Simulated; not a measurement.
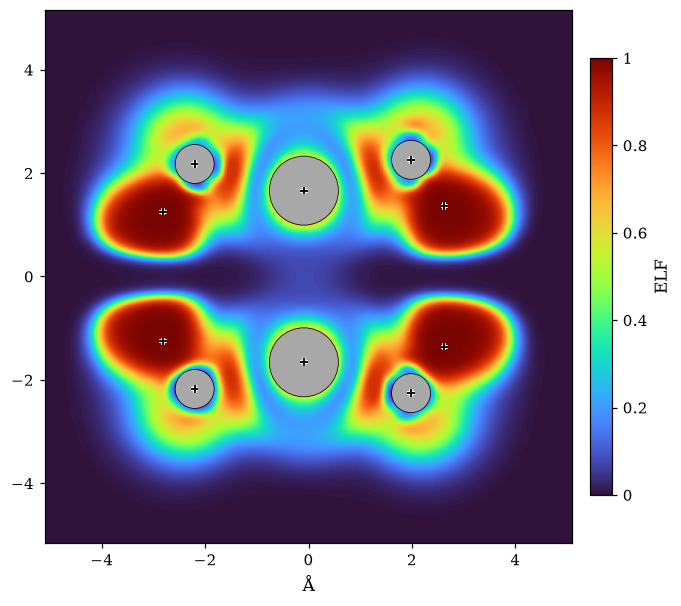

The ELF on a plane through atoms (crosses mark nuclei in the plane; grey discs cover the cores).

Level of theory: UKS PBE0-D4/def2-TZVP.

Candidates:
A. C₆H₂₀In₂N₂ (charge +1, doublet)
B. C₆H₂₁N₃SSi₂ (charge +1, doublet)
C. C₁₀H₂₄GeO₃ (charge +1, doublet)

> Which candidate gave the map?

Candidate A: C₆H₂₀In₂N₂ on the plane of atoms In1, C3 and H16, which holds In, C and H. C–In (2.16 Å): the ELF peaks at about 0.85 in the valence shell of C, 0.6 Å from its nucleus, and drops to about 0.20 between the two atoms.

Time and hardware: 3 timed runs behind this (PBE0-D4/def2-TZVP single point) needed 3.3 to 10 s of wall time each, on one NVIDIA H100 GPU, with 2 threads of AMD EPYC 7R13. Shared hosts and GPUs; development build.
